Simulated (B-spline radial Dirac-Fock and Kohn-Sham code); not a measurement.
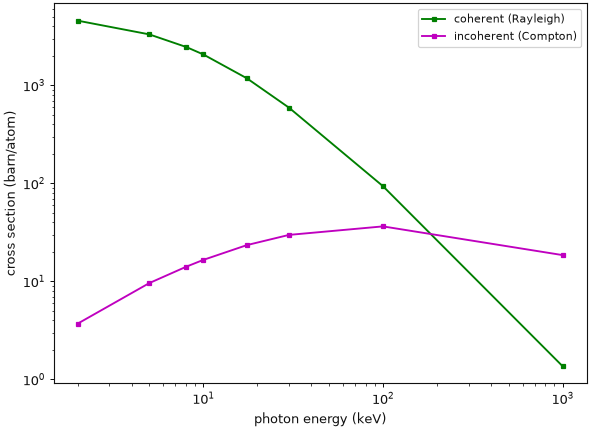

Coherent and incoherent photon scattering cross sections against photon energy, computed at the marked points and joined by straight lines. Species: Th⁺ in the configuration [Rn] 6d1 7s2. Level of theory: Thomson × f² and Klein–Nishina × S on Dirac–Fock densities, without anomalous dispersion; calculated with a radial B-spline solver.

> Where does Compton scattering overtake Rayleigh scattering?

Between 100 keV and 1.00 MeV.

> What are the two cross sections at 1.000 MeV?

Coherent 1.37 b, incoherent 18.6 b.
